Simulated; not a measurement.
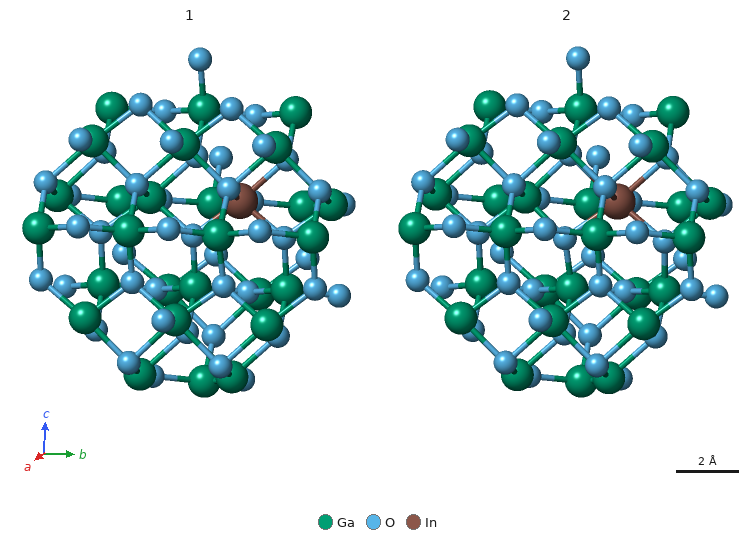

Two geometries of a defect cell of composition Ga$_{47}$O$_{72}$In (cell charge −1), drawn at one scale. One is the start of a relaxation, the other its converged end. A ball-and-stick model of the atoms within 5.8 Å of the atom that moves most (axes of the cell of the calculation (origin shifted)), seen slightly off an axis.

Theory: DFT, PBEsol, PAW, plane waves. Settings: plane-wave cutoff 420 eV; k-point mesh 1 × 1 × 1; mesh shifted by (0.25, 0.25, 0.25); collinear spin; atoms relaxed in a fixed cell; force threshold 0.03 eV/Å; at most 80 steps.

Which geometry has the lower energy?

Answer. Structure 2 is the relaxed one. The energy falls by 2.507 eV per cell of the calculation in 4 geometry steps. Largest force component: 3.7 eV/Å at the start, 0.0065 eV/Å at the end. The largest move is that of an O atom, 0.19 Å along [1 −3 −1]. By element the largest moves are O 0.19 Å, Ga 0.11 Å, In 0.06 Å. The lattice vectors keep their values. Some distances before and after: In–O 1.970 → 2.164 Å, In–O 1.919 → 2.097 Å, In–O 2.062 → 2.198 Å, In–O 1.958 → 2.081 Å. Among the angles between lasting bonds that change: Ga–O–In 123.1° → 115.3°, O–Ga–O 105.6° → 97.8°, O–Ga–O 80.1° → 86.8°. The program noted that the starting moments weren't kept. The run took 9.6 s on 1 × NVIDIA GB200 with 8 threads of Arm Neoverse-V2, peak memory 2.3 GiB.

Limits of the set-up: the cell is charged, on a uniform background, and energies carry no finite-size correction.
